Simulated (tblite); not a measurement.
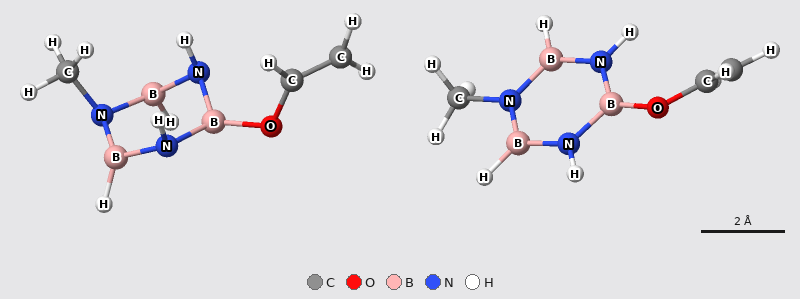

Two geometries of C₃H₁₀B₃N₃O, drawn at one scale. One is the start of a relaxation, the other its converged end. Style: ball-and-stick. Shown at a tilt.

The calculation used GFN2-xTB geometry optimisation, gas phase in tblite 0.8.0. 

Which one is relaxed?

The right one is the relaxed one. Over 170 geometry steps the energy falls by 135.4 kcal/mol. The largest move after the best rigid fit is that of an H atom, 2.66 Å. Largest moves by element: H 2.66 Å, O 1.26 Å, B 1.25 Å, C 1.08 Å, N 0.76 Å. Near-neighbour distances that change, for instance: B–N 1.544 → 1.415 Å, B–O 1.484 → 1.378 Å, B–N 1.521 → 1.415 Å, B–N 1.501 → 1.425 Å. Among the angles between lasting bonds that change: B–N–B 104.7° → 122.5°, B–N–B 110.6° → 122.9°, C–O–B 115.8° → 127.3°. Groups turn about C–O by about 95°, B–O by about 80°.

Timing: the GFN2-xTB geometry optimisation behind this (20 atoms in its input) took 2.3 s of wall time on one thread of Arm Neoverse N1, with a peak memory of 0.18 GiB. The host was shared, so the time is rough.
